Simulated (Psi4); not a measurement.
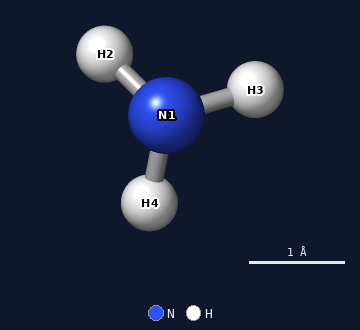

Fig. 1: The structure as given in the input (ball-and-stick view, seen on its broad side; atoms are numbered from 1 in the order of the input).

# NH$_{3}$: geometry relaxation (part 1 of 3)

NH$_{3}$, SMILES N, computed with wB97X-D/6-31G**, RKS (Psi4 1.11).

The geometry comes from this level: GFN2-xTB.

## The input (input.dat)
```
memory 1600 MB

molecule mol {
  0 1
  N
  H 1 1.012578
  H 1 1.012544 2 107.73131
  H 1 1.012645 3 107.70714 2 115.91019
  symmetry c1
}

set {
  basis 6-31G**
  geom_maxiter 60
}

e_tot, wfn = opt('wb97x-d', return_wfn=True)
print_variables()
```

Run on 1 thread of Intel Xeon (Granite Rapids), 192 GiB of memory available, shared host.

Launch command:
```bash
psi4 -i input.dat -o output.dat -n 1
```

## What the program printed
```
Psi4 1.11 release

gradient() will perform analytic gradient computation.

   => Loading Basis Set <=

    Name: 6-31G**
    Role: ORBITAL
    Keyword: BASIS

   => WB97X-D: Empirical Dispersion <=

    Chai and Head-Gordon Dispersion Correction

        s6 =       1.000000

         ---------------------------------------------------------
                                   SCF
                              RKS Reference
                        1 Threads,   1525 MiB Core
         ---------------------------------------------------------

  ==> Geometry <==

    Molecular point group: c1
    Full point group: C1

    Geometry (in Angstrom), charge = 0, multiplicity = 1:

       Center              X                  Y                   Z               Mass
    ------------   -----------------  -----------------  -----------------  -----------------
         N            0.051360424978    -0.032123184598    -0.023469775638    14.003074004430
         H            0.051360424978    -0.032123184598     0.989108224362     1.007825032230
         H            0.051360424978     0.932320111470    -0.331843705477     1.007825032230
         H           -0.816340584407    -0.453866148410    -0.331167235511     1.007825032230

  Running in c1 symmetry.

  Rotational constants: A =     10.03321  B =     10.02916  C =      6.25425 [cm^-1]
  Rotational constants: A = 300788.13338  B = 300666.54447  C = 187497.64436 [MHz]
  Nuclear repulsion =   11.945305702165271

  Charge       = 0
  Multiplicity = 1
  Electrons    = 10
  Nalpha       = 5
  Nbeta        = 5

  ==> Algorithm <==

  SCF Algorithm Type is DF.
  DIIS enabled.
  MOM disabled.
  Fractional occupation disabled.
  Guess Type is SAD.
  Energy threshold   = 1.00e-08
  Density threshold  = 1.00e-08
  Integral threshold = 1.00e-12

  ==> Primary Basis <==

  Basis Set: 6-31G**
    Blend: 6-31G**
    Number of shells: 15
    Number of basis functions: 30
    Number of Cartesian functions: 30
    Spherical Harmonics?: false
    Max angular momentum: 2

  ==> DFT Potential <==

   => LibXC <=

    Version 7.1.2

   => Composite Functional: WB97X-D <=

    wB97X-D Hyb-GGA Exchange-Correlation Functional

    Deriv               =              1
    GGA                 =           TRUE
    Meta                =          FALSE

    Exchange Hybrid     =           TRUE
    MP2 Hybrid          =          FALSE

   => Exchange-Correlation Functionals <=

    1.0000   wB97X-D range-separated functional

   => Exact (HF) Exchange <=

    0.7780            HF,LR [omega = 0.2000]
    0.2220               HF

   => LibXC Density Thresholds  <==

    XC_HYB_GGA_XC_WB97X_D:  1.00E-14

   => Molecular Quadrature <=

    Radial Scheme          =       TREUTLER
    Pruning Scheme         =           NONE
    Nuclear Scheme         =       TREUTLER

    Blocking Scheme        =         OCTREE
    BS radius alpha        =              1
    Pruning alpha          =              1
    Radial Points          =             75
    Spherical Points       =            302
    Total Points           =          87596
    Total Blocks           =            698
    Max Points             =            255
    Max Functions          =             30
    Weights Tolerance      =       1.00E-15

   => Loading Basis Set <=

    Name: (6-31G** AUX)
    Role: JKFIT
    Keyword: DF_BASIS_SCF

  ==> Integral Setup <==

  DFHelper Memory: AOs need 0.004 GiB; user supplied 1.043 GiB.
  SCF_SUBTYPE=INCORE selected. In-core MEM_DF algorithm will be used.
  Using in-core AOs.

  ==> MemDFJK: Density-Fitted J/K Matrices <==

    J tasked:                   Yes
    K tasked:                   Yes
    wK tasked:                  Yes
    Omega:                2.000E-01
    Memory [MiB]:              1067
    Algorithm:                 Core
    Schwarz Cutoff:           1E-12
    Mask sparsity (%):       0.0000
    Fitting Condition:        1E-10

   => Auxiliary Basis Set <=

  Basis Set: (6-31G** AUX)
    Blend: CC-PVDZ-JKFIT
    Number of shells: 51
    Number of basis functions: 156
    Number of Cartesian functions: 156
    Spherical Harmonics?: false
    Max angular momentum: 3

  Cached 100.0% of DFT collocation blocks in 0.075 [GiB].

  Minimum eigenvalue in the overlap matrix is 2.2023256791E-02.
  Reciprocal condition number of the overlap matrix is 4.0677373745E-03.
    Using symmetric orthogonalization.

  ==> Pre-Iterations <==

  SCF Guess: Superposition of Atomic Densities via on-the-fly atomic UHF (no occupation information).

   -------------------------
    Irrep   Nso     Nmo
   -------------------------
     A         30      30
   -------------------------
    Total      30      30
   -------------------------

  ==> Iterations <==

                           Total Energy        Delta E     RMS |[F,P]|

   @DF-RKS iter SAD:   -56.11436251298124   -5.61144e+01   0.00000e+00
   @DF-RKS iter   1:   -56.40472289366114   -2.90360e-01   1.87054e-02 ADIIS/DIIS
   @DF-RKS iter   2:   -56.43169732375898   -2.69744e-02   1.69824e-02 ADIIS/DIIS
   @DF-RKS iter   3:   -56.53855773967416   -1.06860e-01   4.70367e-04 ADIIS/DIIS
   @DF-RKS iter   4:   -56.53870901673951   -1.51277e-04   1.28583e-04 ADIIS/DIIS
   @DF-RKS iter   5:   -56.53871994302509   -1.09263e-05   2.22606e-05 DIIS
   @DF-RKS iter   6:   -56.53872065662778   -7.13603e-07   6.04397e-06 DIIS
   @DF-RKS iter   7:   -56.53872073839167   -8.17639e-08   8.74726e-07 DIIS
   @DF-RKS iter   8:   -56.53872074001870   -1.62702e-09   6.19713e-08 DIIS
   @DF-RKS iter   9:   -56.53872074002162   -2.92033e-12   7.23634e-09 DIIS
  Energy and wave function converged.

  ==> Post-Iterations <==

   Electrons on quadrature grid:
      Ntotal   =   10.0000050956 ; deviation = 5.096e-06

    Orbital Energies [Eh]
    ---------------------

    Doubly Occupied:

       1A    -14.418121     2A     -0.940207     3A     -0.538630
       4A     -0.538536     5A     -0.333366

    Virtual:

       6A      0.172102     7A      0.261616     8A      0.261657
       9A      0.771746    10A      0.771850    11A      0.807635
      12A      0.972938    13A      0.977670    14A      0.977714
      15A      1.206995    16A      1.509632    17A      1.509764
      18A      1.951438    19A      2.175000    20A      2.317287
      21A      2.317498    22A      2.474593    23A      2.474912
      24A      2.845515    25A      3.066546    26A      3.066702
      27A      3.321097    28A      3.523712    29A      3.523756
      30A      4.020823

    Final Occupation by Irrep:
              A
    DOCC [     5 ]
    NA   [     5 ]
    NB   [     5 ]

  @DF-RKS Final Energy:   -56.53872074002162

   => Energetics <=

    Nuclear Repulsion Energy =             11.9453057021652711
    One-Electron Energy =                 -99.7371385699306927
    Two-Electron Energy =                  36.7278589643718121
    DFT Exchange-Correlation Energy =      -5.4746232303848945
    Empirical Dispersion Energy =          -0.0001236062431147
    VV10 Nonlocal Energy =                  0.0000000000000000
    Total Energy =                        -56.5387207400216170

Computation Completed

Properties will be evaluated at   0.000000,   0.000000,   0.000000 [a0]

Properties computed using the SCF density matrix

 Multipole Moments:

 ------------------------------------------------------------------------------------
     Multipole            Electronic (a.u.)      Nuclear  (a.u.)        Total (a.u.)
 ------------------------------------------------------------------------------------

 L = 1.  Multiply by 2.5417464519 to convert [e a0] to [Debye]
 Dipole X            :          0.1087550           -0.6691459           -0.5603909
 Dipole Y            :         -0.0678592            0.4185148            0.3506556
 Dipole Z            :         -0.0496813            0.3057744            0.2560931
 Magnitude           :                                                    0.7089294

 ------------------------------------------------------------------------------------

	total time  =          2 seconds =       0.03 minutes

         ------------------------------------------------------------
                                   SCF GRAD
         ------------------------------------------------------------

  ==> Geometry <==

    Molecular point group: c1
    Full point group: C1

    Geometry (in Angstrom), charge = 0, multiplicity = 1:

       Center              X                  Y                   Z               Mass
    ------------   -----------------  -----------------  -----------------  -----------------
         N            0.051360424978    -0.032123184598    -0.023469775638    14.003074004430
         H            0.051360424978    -0.032123184598     0.989108224362     1.007825032230
         H            0.051360424978     0.932320111470    -0.331843705477     1.007825032230
         H           -0.816340584407    -0.453866148410    -0.331167235511     1.007825032230

  Nuclear repulsion =   11.945305702165271

  ==> Basis Set <==

  Basis Set: 6-31G**
    Blend: 6-31G**
    Number of shells: 15
    Number of basis functions: 30
    Number of Cartesian functions: 30
    Spherical Harmonics?: false
    Max angular momentum: 2

  ==> DFJKGrad: Density-Fitted SCF Gradients <==

    Gradient:                    1
    J tasked:                  Yes
    K tasked:                  Yes
    wK tasked:                 Yes
    Omega:               2.000E-01
    Integrals threads:           1
    Memory [MiB]:             1144
    Schwarz Cutoff:          1E-12
    Fitting Condition:       1E-10

   => Auxiliary Basis Set <=

  Basis Set: (6-31G** AUX)
    Blend: CC-PVDZ-JKFIT
    Number of shells: 51
    Number of basis functions: 156
    Number of Cartesian functions: 156
    Spherical Harmonics?: false
    Max angular momentum: 3

   => Molecular Quadrature <=

    Radial Scheme          =       TREUTLER
    Pruning Scheme         =           NONE
    Nuclear Scheme         =       TREUTLER

    Blocking Scheme        =         OCTREE
    BS radius alpha        =              1
    Pruning alpha          =              1
    Radial Points          =             75
    Spherical Points       =            302
    Total Points           =          87596
    Total Blocks           =            698
    Max Points             =            255
    Max Functions          =             30
    Weights Tolerance      =       1.00E-15

  -Total Gradient:
     Atom            X                  Y                   Z
    ------   -----------------  -----------------  -----------------
       1       -0.003597538003     0.002317170509     0.001671136339
       2        0.001128490290    -0.000851331988    -0.000550086318
       3        0.001125523714    -0.000842027077    -0.000589902679
       4        0.001194761910    -0.000778269963    -0.000484913972

	total time  =          0 seconds =       0.00 minutes

    			-----------------------------------------

    			 OPTKING 3.0: for geometry optimizations

    			        with contributions from

    			-----------------------------------------

	                            ===> Fragment 1 <==

	 Z (Atomic Numbers)          Masses                          Geom
	       7.000000            14.003074          0.09705714 -0.06070402 -0.04435145
	       1.000000             1.007825          0.09705714 -0.06070402  1.86914365
	       1.000000             1.007825          0.09705714  1.76182967 -0.62709372
	       1.000000             1.007825         -1.54266013 -0.85768272 -0.62581538

	 - Coordinate -           - BOHR/RAD -       - ANG/DEG -
	 R(1,2)           =         1.913495           1.012578
	 R(1,3)           =         1.913431           1.012544
	 R(1,4)           =         1.913622           1.012645
	 B(2,1,3)         =         1.880266         107.731310
	 B(2,1,4)         =         1.879533         107.689304
	 B(3,1,4)         =         1.879844         107.707140
	 O(2,1,3,4)       =         1.028935          58.953659
	 O(3,1,2,4)       =        -1.028770         -58.944206
	 O(4,1,2,3)       =         1.029159          58.966491

	        --- Internal Coordinate Step in ANG or DEG, aJ/ANG or AJ/DEG ---
	-------------------------------------------------------------------------------
	           Coordinate      Previous         Force          Change          New
	           ----------      --------        ------          ------        ------
	               R(1,2)       1.01258        0.00463        0.00065       1.01323
	               R(1,3)       1.01254        0.00483        0.00068       1.01322
	               R(1,4)       1.01264        0.00488        0.00069       1.01333
	             B(2,1,3)     107.73131       -0.00004       -0.37986     107.35145
	             B(2,1,4)     107.68930       -0.00003       -0.31885     107.37045
	             B(3,1,4)     107.70714       -0.00003       -0.33436     107.37278
	           O(2,1,3,4)      58.95366        0.00007        0.79039      59.74405
	           O(3,1,2,4)     -58.94421       -0.00007       -0.79860     -59.74280
	           O(4,1,2,3)      58.96649        0.00007        0.76613      59.73262
	-------------------------------------------------------------------------------

	                                 ==> Convergence Check <==

	Measures of convergence in internal coordinates in au.

	Criteria marked as inactive (o), active & met (*), and active & unmet ( ).

	----------------------------------------------------------------------------------------------~
	   Step    Total Energy     Delta E     Max Force     RMS Force      Max Disp      RMS Disp   ~
	----------------------------------------------------------------------------------------------~
	  Convergence Criteria     1.00e-06 *    3.00e-04 *             o    1.20e-03 *             o~
	----------------------------------------------------------------------------------------------~
	     1     -56.53872074   -5.65e+01      9.64e-04      6.77e-04 o    1.39e-02      8.67e-03 o  ~
	----------------------------------------------------------------------------------------------

Next Geometry in Ang
	Fragment 1 (Ang)

	    N   0.0545697014  -0.0343048950  -0.0250078450
	    H   0.0499318552  -0.0309191272   0.9882068409
	    H   0.0498668428   0.9317772141  -0.3304387211
	    H  -0.8166277089  -0.4523455980  -0.3301327670

    Structure for next step:
    Molecular point group: c1
    Full point group: C1

    Geometry (in Angstrom), charge = 0, multiplicity = 1:

    N
    H             1    1.013231
    H             1    1.013225      2  107.351451
    H             1    1.013333      3  107.372778      2  115.181416

gradient() will perform analytic gradient computation.

  ==> Geometry <==

    Molecular point group: c1
    Full point group: C1

    Geometry (in Angstrom), charge = 0, multiplicity = 1:

       Center              X                  Y                   Z               Mass
    ------------   -----------------  -----------------  -----------------  -----------------
         N            0.051804202150    -0.032886568234    -0.024181191523    14.003074004430
         H            0.051804202150    -0.032886568234     0.989049765750     1.007825032230
         H            0.051804202150     0.934229922125    -0.326357419140     1.007825032230
         H           -0.823394134206    -0.444405855807    -0.326710401741     1.007825032230

  Running in c1 symmetry.

  Rotational constants: A =      9.99706  B =      9.99320  C =      6.27350 [cm^-1]
  Rotational constants: A = 299704.23966  B = 299588.66789  C = 188074.71507 [MHz]
  Nuclear repulsion =   11.939498007775947

  Charge       = 0
  Multiplicity = 1
  Electrons    = 10
  Nalpha       = 5
  Nbeta        = 5

  ==> Algorithm <==

  SCF Algorithm Type is DF.
  DIIS enabled.
  MOM disabled.
  Fractional occupation disabled.
  Guess Type is READ.
  Energy threshold   = 1.00e-08
  Density threshold  = 1.00e-08
  Integral threshold = 1.00e-12

   => Molecular Quadrature <=

    Radial Scheme          =       TREUTLER
    Pruning Scheme         =           NONE
    Nuclear Scheme         =       TREUTLER
```

The Psi4 run behind this (4 atoms in its input) took 6.9 s of wall time on one thread of Intel Xeon 6975P-C (Granite Rapids). The machine was shared with other jobs, which can slow a run.
